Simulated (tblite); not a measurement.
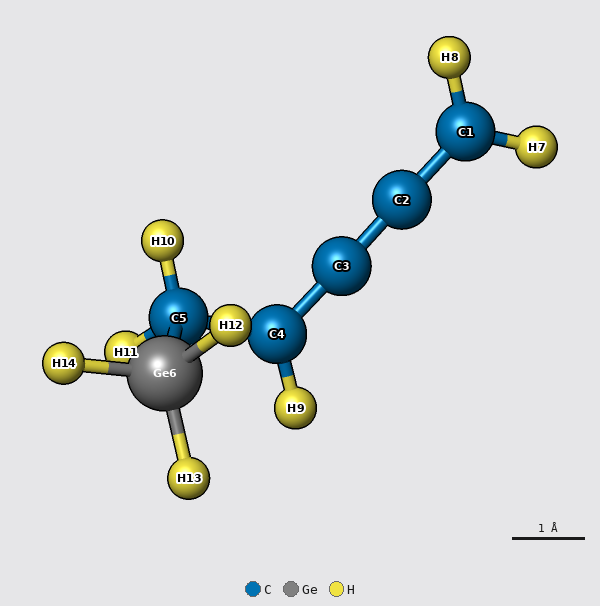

Fig. 1: The input geometry (ball-and-stick view, seen at a tilt; atoms are numbered from 1 in the order of the input). Sticks mark near contacts.

**C$_{5}$H$_{8}$Ge: frequency calculation**

C$_{5}$H$_{8}$Ge, SMILES C=C=C=C[CH2][GeH3], computed with GFN2-xTB harmonic vibrations, gas phase (tblite 0.8.0).

Input:
```
{"job": {"kind": "ir", "xc": "GFN2-xTB", "basis": "xTB"}, "charge": 0, "multiplicity": 1}
C      3.483346     0.544319    -0.635733
C      2.313568     0.251465    -0.128135
C      1.195075    -0.023048     0.377283
C      0.027173    -0.338165     0.888246
C     -1.086901    -0.951745     0.115226
Ge    -2.576072     0.340733    -0.126046
H      4.260743     0.994291    -0.038904
H      3.714320     0.344804    -1.669979
H     -0.171809    -0.132014     1.934673
H     -0.739090    -1.284773    -0.863531
H     -1.477577    -1.819699     0.653076
H     -2.143128     1.521162    -0.931872
H     -3.058861     0.851418     1.195010
H     -3.741464    -0.299222    -0.816371
```

The first line tells a small driver script what to run in tblite; the rest is the geometry in Å.

Hardware: 1 CPU thread, shared host.

Run as:
```bash
OMP_NUM_THREADS=1 python <driver script> task.json out
```

Log:
```
mode    cm-1     km/mol
  1      36.9      0.15
  2      96.7      0.25
  3     137.7      1.25
  4     157.2      0.91
  5     212.1      0.51
  6     248.6      0.93
  7     420.6     15.84
  8     447.0     31.92
  9     458.6     15.81
 10     473.3      9.81
 11     506.4     25.14
 12     632.8     38.87
 13     769.5    519.33
 14     771.8    124.27
 15     800.5     37.52
 16     822.6     19.37
 17     852.7    101.38
 18     863.7    117.29
 19     901.2      5.40
 20     974.1      1.16
 21    1090.8     11.01
 22    1117.2     65.95
 23    1168.1     21.15
 24    1281.4     28.91
 25    1395.9      5.34
 26    1432.7      3.10
 27    1713.5      3.80
 28    1974.3    174.47
 29    2060.4    497.05
 30    2081.3    442.57
 31    2189.6     61.54
 32    2928.5     38.41
 33    2970.8     20.27
 34    3000.3     44.29
 35    3073.2     22.30
 36    3082.6     25.31
```

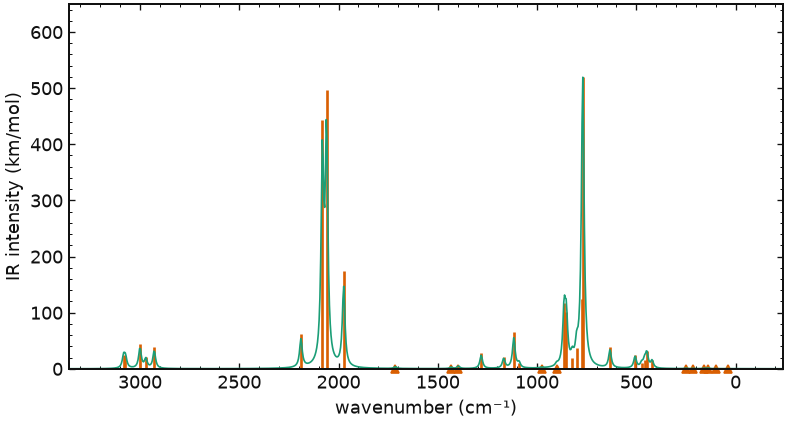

Fig. 2: Harmonic infrared spectrum, unscaled: sticks (degenerate modes added up, dark ones marked on the axis) with a Lorentzian envelope of 16 cm⁻¹ full width, scaled to the tallest stick. 36 modes from 37 to 3083 cm⁻¹, none imaginary. The strongest line is at 770 cm⁻¹ (519 km/mol).

Summary:

- outcome: converged
- total energy: −451.2908 eV
- zero-point energy: 61.6780 kcal/mol
- peak memory: 0.18 GiB

Timing: the GFN2-xTB harmonic vibrations run behind this (14 atoms in its input) took 0.31 s of wall time on one thread of Arm Neoverse V2. The machine was shared, so the time is rough.
